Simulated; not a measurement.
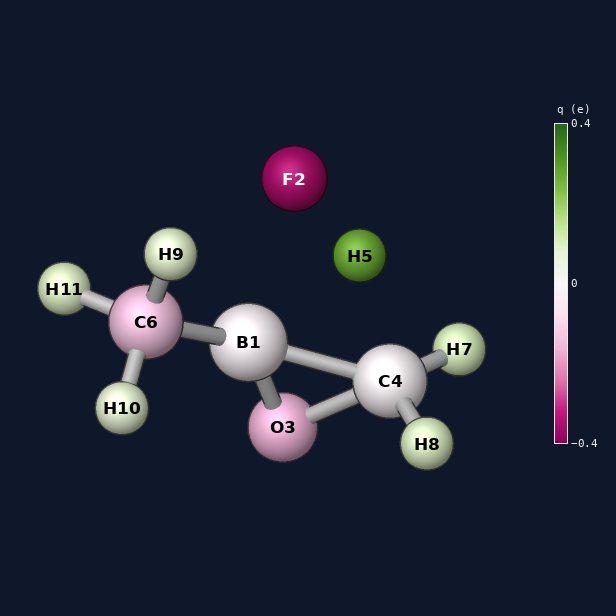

Atoms are coloured by their Mulliken charges. Geometry: start. Level of theory: RKS PBE0-D4/def2-SVP.

Which atom carries the highest charge (most positive or least negative)?

Answer. H5 (0.27 e).

And the lowest?

Answer. F2 (−0.36 e).

Give the Mulliken charges atom by atom.

```json
{"atom": "B1", "value (e)": "−0.02"}
{"atom": "F2", "value (e)": "−0.36"}
{"atom": "O3", "value (e)": "−0.16"}
{"atom": "C4", "value (e)": "−0.01"}
{"atom": "H5", "value (e)": "0.27"}
{"atom": "C6", "value (e)": "−0.14"}
{"atom": "H7", "value (e)": "0.10"}
{"atom": "H8", "value (e)": "0.09"}
{"atom": "H9", "value (e)": "0.08"}
{"atom": "H10", "value (e)": "0.07"}
{"atom": "H11", "value (e)": "0.09"}
```

Mulliken values depend strongly on the basis set and can even reverse the polarity of a bond.

Run time: the PBE0-D4/def2-SVP run behind this (11 atoms in its input) took 53 s of wall time on 4 threads of Arm Neoverse V1. The host was shared with other jobs. The program was a development build.
